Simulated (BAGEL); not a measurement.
# ROHF/def2-SVP (density fitting with svp-jkfit) run of SiNH4O (SMILES N[SiH]O)

Aim: the vertical electron affinity of SiNH4O at ROHF/def2-SVP (density fitting with svp-jkfit), from 2 runs. 

The results are computed with BAGEL 1.2.2.

7 further runs of the same task are left out: 2 that didn't finish, 5 set aside as unsound or not needed.

## 1. The structure to begin with

The species is SiNH4O (7 atoms), meant as a doublet with charge 0. SMILES: `N[SiH]O`. The coordinates come from a PBE0-D4/def2-TZVP relaxation. This is one conformer, not always the lowest.

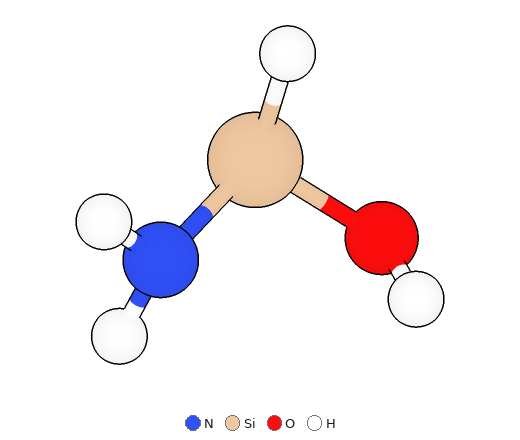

Viewed from a chosen angle; nitrogen blue, silicon light orange, oxygen red, hydrogen white.

## 2. The energy at ROHF/def2-SVP (density fitting with svp-jkfit)

The input, input.json:

```json
{ "bagel": [

{
  "title": "molecule",
  "basis": "svp",
  "df_basis": "svp-jkfit",
  "geometry": [
    { "atom": "N", "xyz": [    -1.31317068,     1.03613683,    -1.08697047 ] },
    { "atom": "Si", "xyz": [     0.55387873,     0.30046645,     1.47644302 ] },
    { "atom": "O", "xyz": [     3.06683653,    -1.27065185,     0.51079297 ] },
    { "atom": "H", "xyz": [    -0.67255353,     2.20738909,    -2.44681739 ] },
    { "atom": "H", "xyz": [    -3.18570030,     1.27216363,    -0.81806244 ] },
    { "atom": "H", "xyz": [    -1.13213492,    -1.25080972,     3.14582708 ] },
    { "atom": "H", "xyz": [     2.79849542,    -2.42338478,    -0.86738429 ] }
  ]
},

{
  "title": "rohf",
  "nopen": 1
},

{
  "title": "print",
  "file": "orbitals.molden",
  "orbitals": true
}

]}
```

Run with:

```console
$ BAGEL_NUM_THREADS=1 BAGEL input.json > input.out
```

Standard output:

```text
* using 1 threads per process

  ===============================================================
  ===============================================================

  *** Geometry ***

  { "atom" : "N", "xyz" : [     -1.313171,      1.036137,     -1.086970 ] },
  { "atom" : "Si", "xyz" : [      0.553879,      0.300466,      1.476443 ] },
  { "atom" : "O", "xyz" : [      3.066837,     -1.270652,      0.510793 ] },
  { "atom" : "H", "xyz" : [     -0.672554,      2.207389,     -2.446817 ] },
  { "atom" : "H", "xyz" : [     -3.185700,      1.272164,     -0.818062 ] },
  { "atom" : "H", "xyz" : [     -1.132135,     -1.250810,      3.145827 ] },
  { "atom" : "H", "xyz" : [      2.798495,     -2.423385,     -0.867384 ] },

  Number of auxiliary basis functions:      354

  Since a DF basis is specified, we compute 2- and 3-index integrals:
    o Being stored without compression. Storage requirement is 0.012 GB

  Number of basis functions:       66
  Number of electrons      :       33

    * METHOD: MOLECULE                             0.17

  *** Open-shell HF ***

  === Nuclear Repulsion ===
   111.0336688380

      * DIIS with orbital gradients will be used.

  === ROHF iteration (svp) ===
      0       -420.15906746          0.05319862           0.07
      1       -420.31768860          0.03369118           0.07
      2       -420.37077252          0.02032028           0.07
      3       -420.40099865          0.00132177           0.07
      4       -420.40149758          0.00056743           0.07
      5       -420.40163398          0.00020298           0.07
      6       -420.40166160          0.00004745           0.07
      7       -420.40167683          0.00001111           0.07
      8       -420.40168109          0.00000380           0.07
      9       -420.40168141          0.00000137           0.07
     10       -420.40168153          0.00000064           0.07
     11       -420.40168154          0.00000026           0.07
     12       -420.40168154          0.00000009           0.07
     13       -420.40168154          0.00000004           0.07
     14       -420.40168155          0.00000002           0.07
     15       -420.40168155          0.00000001           0.07
    * SCF iteration converged.

    * S^2 (ROHF) is 0.7500

    * Permanent dipole moment:
           (    0.596212,    -0.268453,     0.599909) a.u.

    * METHOD: ROHF                                 1.25

    * METHOD: PRINT                                0.02

  ===============================================================
```

Run time: 1.8 s. Hardware: 1 thread of Intel Xeon Platinum 8488C (Sapphire Rapids), shared host; peak memory 0.14 GiB.

## 3. The singlet anion

The input, calc.json:

```json
{ "bagel" : [

{
  "title" : "molecule",
  "basis" : "svp",
  "df_basis" : "svp-jkfit",
  "geometry" : [
    { "atom" : "N", "xyz" : [    -1.31317068,     1.03613683,    -1.08697047 ] },
    { "atom" : "Si", "xyz" : [     0.55387873,     0.30046645,     1.47644302 ] },
    { "atom" : "O", "xyz" : [     3.06683653,    -1.27065185,     0.51079297 ] },
    { "atom" : "H", "xyz" : [    -0.67255353,     2.20738909,    -2.44681739 ] },
    { "atom" : "H", "xyz" : [    -3.18570030,     1.27216363,    -0.81806244 ] },
    { "atom" : "H", "xyz" : [    -1.13213492,    -1.25080972,     3.14582708 ] },
    { "atom" : "H", "xyz" : [     2.79849542,    -2.42338478,    -0.86738429 ] }
  ]
},

{
  "title" : "hf",
  "charge" : -1
},

{
  "title" : "print",
  "file" : "orbitals.molden",
  "orbitals" : true
}

]}
```

Run with:

```console
$ BAGEL_NUM_THREADS=1 BAGEL calc.json > calc.out
```

Standard output:

```text
* using 1 threads per process

  ===============================================================
  ===============================================================

  *** Geometry ***

  { "atom" : "N", "xyz" : [     -1.313171,      1.036137,     -1.086970 ] },
  { "atom" : "Si", "xyz" : [      0.553879,      0.300466,      1.476443 ] },
  { "atom" : "O", "xyz" : [      3.066837,     -1.270652,      0.510793 ] },
  { "atom" : "H", "xyz" : [     -0.672554,      2.207389,     -2.446817 ] },
  { "atom" : "H", "xyz" : [     -3.185700,      1.272164,     -0.818062 ] },
  { "atom" : "H", "xyz" : [     -1.132135,     -1.250810,      3.145827 ] },
  { "atom" : "H", "xyz" : [      2.798495,     -2.423385,     -0.867384 ] },

  Number of auxiliary basis functions:      354

  Since a DF basis is specified, we compute 2- and 3-index integrals:
    o Being stored without compression. Storage requirement is 0.012 GB

  Number of basis functions:       66
  Number of electrons      :       33

    * METHOD: MOLECULE                             0.12

  *** RHF ***

  === Nuclear Repulsion ===
   111.0336688380

      * DIIS with orbital gradients will be used.

  === RHF iteration (svp) ===
      0       -420.07250865          0.02882135           0.04
      1       -420.25146131          0.01801624           0.03
      2       -420.34370283          0.00166528           0.03
      3       -420.34549806          0.00064262           0.03
      4       -420.34570861          0.00016876           0.03
      5       -420.34574699          0.00005925           0.03
      6       -420.34575367          0.00001969           0.03
      7       -420.34575446          0.00000593           0.03
      8       -420.34575452          0.00000207           0.03
      9       -420.34575453          0.00000074           0.03
     10       -420.34575453          0.00000030           0.03
     11       -420.34575453          0.00000010           0.03
     12       -420.34575453          0.00000003           0.03
     13       -420.34575453          0.00000001           0.03
     14       -420.34575453          0.00000001           0.03
    * SCF iteration converged.

    * Permanent dipole moment:
           (    0.647777,     0.640194,     1.871056) a.u.

    * METHOD: HF                                   0.63

    * METHOD: PRINT                                0.01

  ===============================================================
```

It took 1.1 s on 1 thread of Intel Xeon Platinum 8488C (Sapphire Rapids), shared host; peak memory 0.14 GiB.

## 4. Outcome

Level: ROHF/def2-SVP (density fitting with svp-jkfit).

| quantity | value |
| --- | --- |
| doublet SiNH4O: total energy | -420.40168 Eh |
| doublet SiNH4O: dipole moment | 2.26 D |
| doublet SiNH4O: ⟨S²⟩ | 0.750 |
| singlet anion: total energy | -420.34575 Eh |
| singlet anion: HOMO energy | 0.67 eV |
| singlet anion: LUMO energy | 9.53 eV |
| singlet anion: HOMO–LUMO gap (to an unbound level, set by the basis) | 8.87 eV |
| vertical electron affinity (to the singlet anion) | -1.522 eV |

**Reading.** The anion lies 1.52 eV (35 kcal/mol) above the neutral: the electron isn't bound at this level, and such a value depends on the basis. Without diffuse functions anions come out too high. Hartree–Fock misses the correlation that binds many anions. The HOMO (singlet anion) lies at positive energy, 0.67 eV: the electron is unbound at this level or held by a compact basis; values depend on the basis.
